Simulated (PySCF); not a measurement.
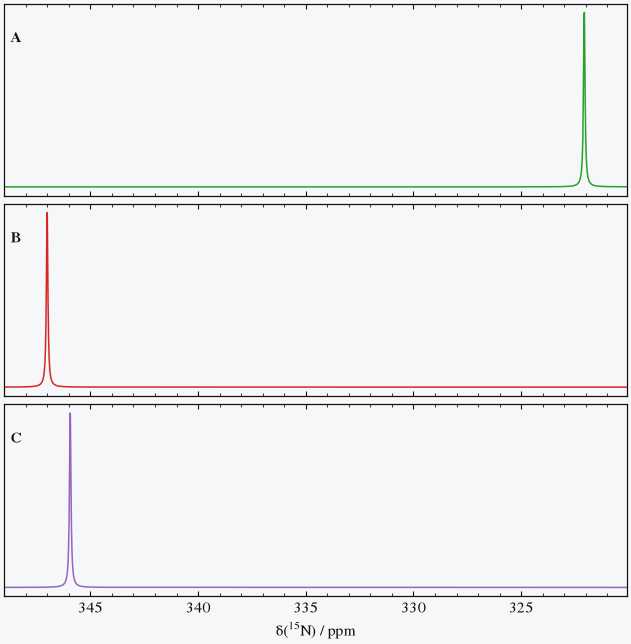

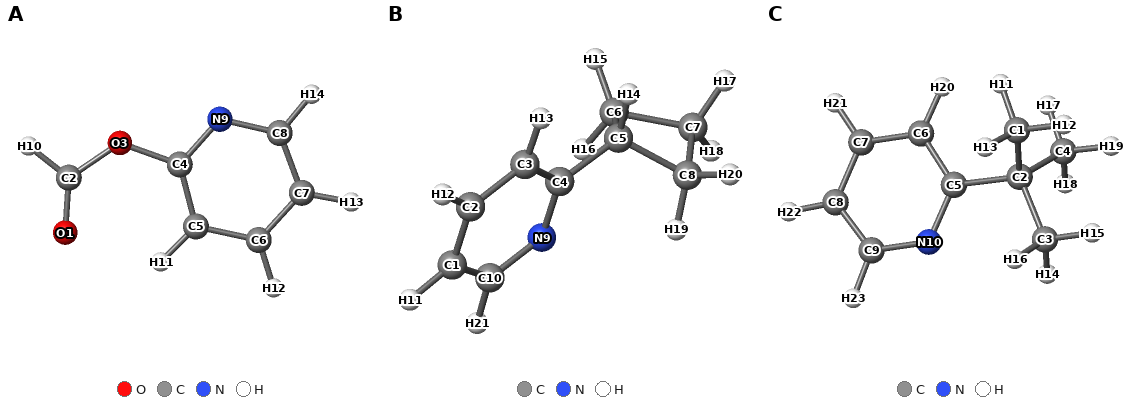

Related molecules: A is C₆H₅NO₂, SMILES O=COc1ccccn1; B is C₉H₁₁N, SMILES c1ccc(C2CCC2)nc1; C is C₉H₁₃N, SMILES CC(C)(C)c1ccccn1. GIAO ¹⁵N shifts against NH₃ (¹⁵N: a single molecule, while the usual scales start at liquid NH₃ or nitromethane; multiply bonded nitrogen can come out tens of ppm too deshielded), WP04/pcSseg-1, PySCF 2.14.0, at a PBE0-D3(BJ)/def2-SVP geometry (no frequency check); fully decoupled, line heights follow the number of nuclei within a panel, widths are arbitrary (no quadrupolar broadening); values of one conformer, averaged over nuclei that symmetry, rotation about single bonds or inversion at nitrogen exchange, these motions taken as fast.

Question: How does the ¹⁵N shift respond?

Answer: From A (322.1 ppm) to B (347.0 ppm) the nucleus is deshielded by 24.9 ppm. From A (322.1 ppm) to C (345.9 ppm) the nucleus is deshielded by 23.9 ppm.

Run times: 3 timed runs behind this (WP04/pcSseg-1 NMR shielding; inputs of 14 to 23 atoms) took 22 to 48 s of wall time each, on one thread (processor not recorded).
